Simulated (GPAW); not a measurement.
# Cu₂Ni: crystal density minus free atoms

Cu₂Ni, trigonal, space group R32 (No. 155), with a = 4.390 Å and c = 12.566 Å. Plotted is the PBE density from GPAW (a 450 eV cutoff and 6 × 6 × 6 k-points) minus the superposed densities of free spherical atoms, in a plane that holds the shortest Cu–Cu distance. The cell and the atoms were relaxed with PBE first. The run is spin-polarised and started ferromagnetic. Orange marks more electrons than in the free atoms, purple fewer; grey discs hide the 0.65 Å about each nucleus in or near the plane.

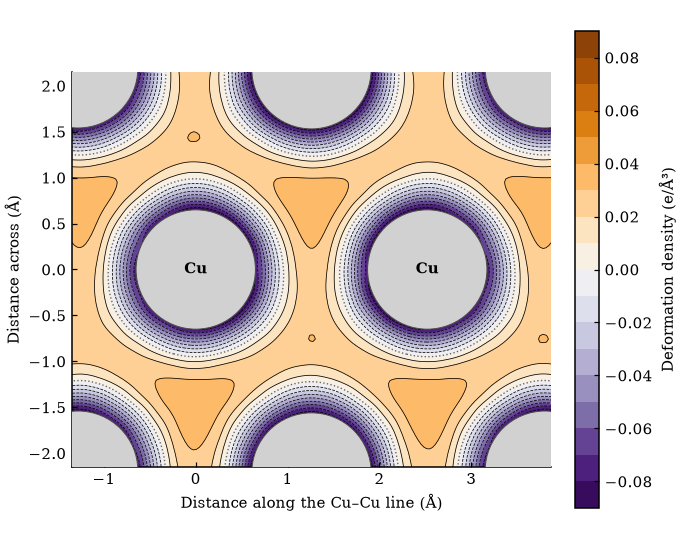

The two atoms are 2.52 Å apart, and the deformation density between them is highest about halfway, at 0.028 e/Å³. There is no strong ridge between the nuclei, as is usual for metals, whose bonding electrons are spread over the whole crystal. Counted over the region closer to an atom than to any other, the charges are Ni −0.22 e and Cu +0.11 e (positive where electrons were lost). The run says nothing on whether this crystal structure is the stable one.

Unless a measurement is named, the values are calculated.

The run (GPAW, SCF and density, PBE, spin-polarised, Cu2Ni, 6 atoms, k-mesh 6×6×6, cutoff 450 eV) took 56 s on 4 MPI ranks of Arm Neoverse V2, shared host.
